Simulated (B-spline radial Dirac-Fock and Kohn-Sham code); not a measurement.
Neutral Cm ([Rn] 5f7 7s2 7p1), which is not the ground configuration. Method: the impulse approximation on the Dirac–Fock momentum density (average of configuration) (computed with a B-spline radial code).

A figure with this caption is to be made: «The total Compton profile J(pz).» What will it show?

J(0) = 14.4 a.u.⁻¹; the profile falls to half at pz ≈ 1.2 a.u. and is 5.65 at 2 a.u. and 3.14 at 4 a.u. Its area over all pz is the number of electrons, 96.

Here it is:

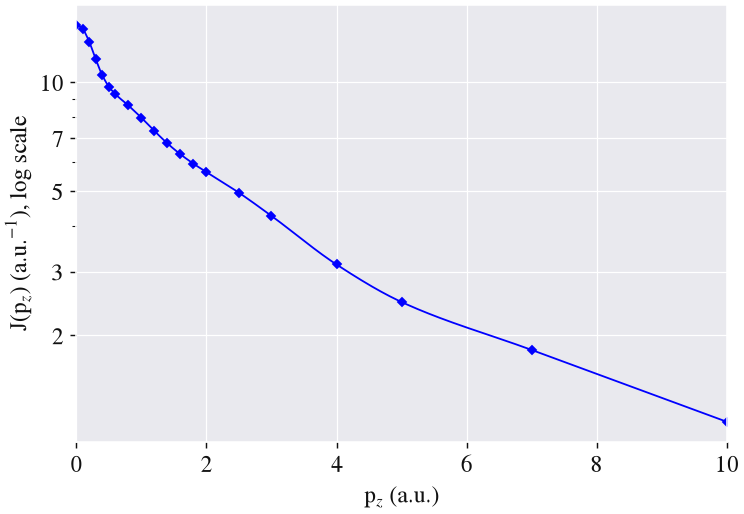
